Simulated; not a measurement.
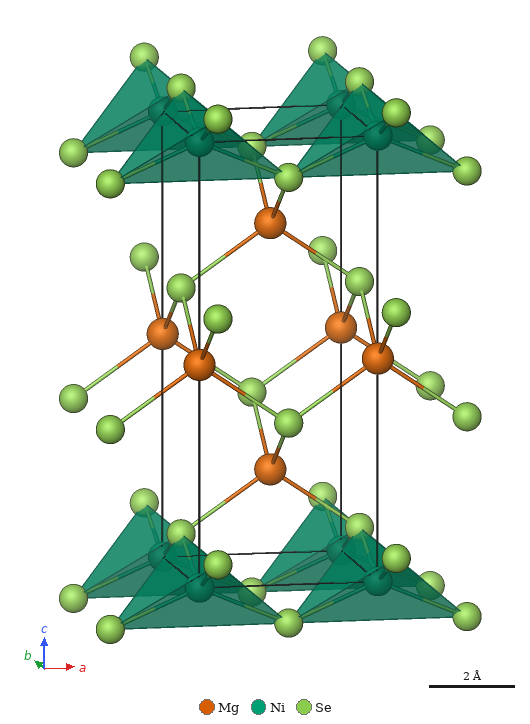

The figure gives a polyhedral picture of the atoms, viewed slightly off an axis. The edges of the conventional unit cell are marked. A few atoms beyond the faces are included.

Mg$_{3}$NiSe$_{4}$, space group P-4m2 (No. 115), a = 4.298 Å, b = 4.298 Å, c = 10.678 Å, α = 90.00°, β = 90.00°, γ = 90.00°. Provenance: a structure type filled with these elements by a generator (whether the compound takes this form wasn't checked). Earlier steps of the study, as a rule a relaxation of our own, may have changed the cell and positions, so they can lie some per cent off the listed ones. It was run through an electronic-structure code as a DFT input.

This one geometry was computed with an electronic-structure code (DFT, plane waves, PAW) at three levels of theory: PBE, r2SCAN and PBEsol.

Which level gives the highest pressure at this volume, and what does that say about its equilibrium volume?

Highest: PBE (0.0 GPa), which points to the largest equilibrium volume. Lowest, with the smallest volume: PBEsol (-2.0 GPa). Levels within 0.5 GPa of each other can't be told apart.

How does the band gap change with the level of theory?

All levels give a metal.

Collect the results in a table.

| level | cutoff (eV) | k-mesh of the run's cell | gap (eV) | pressure (GPa) |
| --- | --- | --- | --- | --- |
| PBE | 420 | 10×10×4 | metal | 0.0 |
| r2SCAN | 500 | 10×10×4 | metal | -1.3 |
| PBEsol | 420 | 10×10×4 | metal | -2.0 |

Gaps are taken on the k-mesh, the band path or extra points of each run.

Wall time of the runs with 8 atoms in the input: PBEsol single point, 10 min; PBE single point, 11 min; r2SCAN single point, 15 min. They ran on one thread of Intel Xeon at 2.5 GHz (Skylake/Cascade Lake). Launch command: `dft run input.yaml --threads 1 --pin off --max-ram 2560MiB --backend cpu --events-out ev --progress --plain --runs-dir out`. This isn't a like-for-like benchmark. The hosts were shared, and the program was a development build.
